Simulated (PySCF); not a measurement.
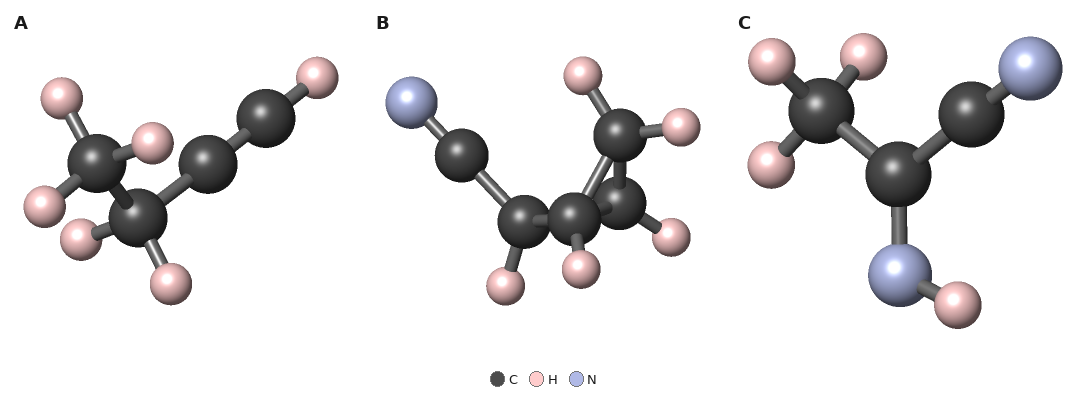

Source: calculation with PySCF.

### Match each picture to its SMILES.
(1) [H]/N=C(/C)C#N
(2) C#CCC
(3) N#C[C@H]1[C@H]2C[C@@H]12

A is (2), B is (3), C is (1).

Cost: 3 timed runs behind this (inputs of 9 to 11 atoms) took 7.9 to 34 s of wall time each, on one thread (processor not recorded).
